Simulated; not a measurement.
# Screening of a field by eight layers of KI(001)

Eight layers of KI(001) in a weak electric field along the normal (PBE in the unnamed code), with the atoms held in place. The curve is the change of the local field over that of the applied one, averaged over planes and then over 3.5 Å along z; ticks mark the 8 atomic layers.

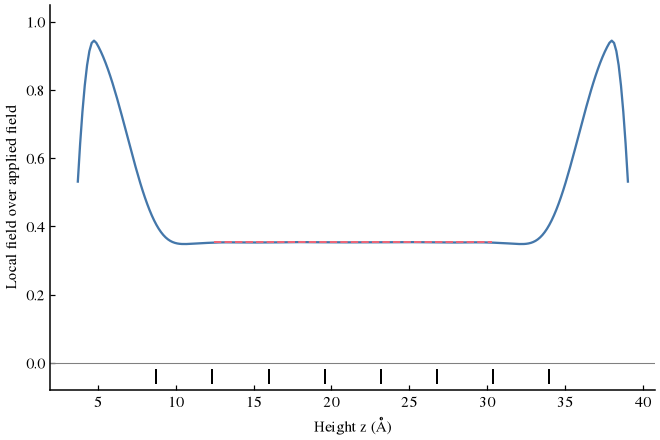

In the middle it averages 0.35 of the applied field (dashed), whose inverse, about 2.8, is a rough figure for the permittivity of the interior across the layers, from the electrons alone since the atoms are held.

Values given without a source come from calculations.

Wall times in the study that this comes from, which may hold more runs than are used here (unnamed code, SCF, PBE, KI, 16 atoms, k-mesh 6×6×1, cutoff 420 eV): 2 runs, 72 to 73 s each, on 4 threads of Arm Neoverse V1, shared host.
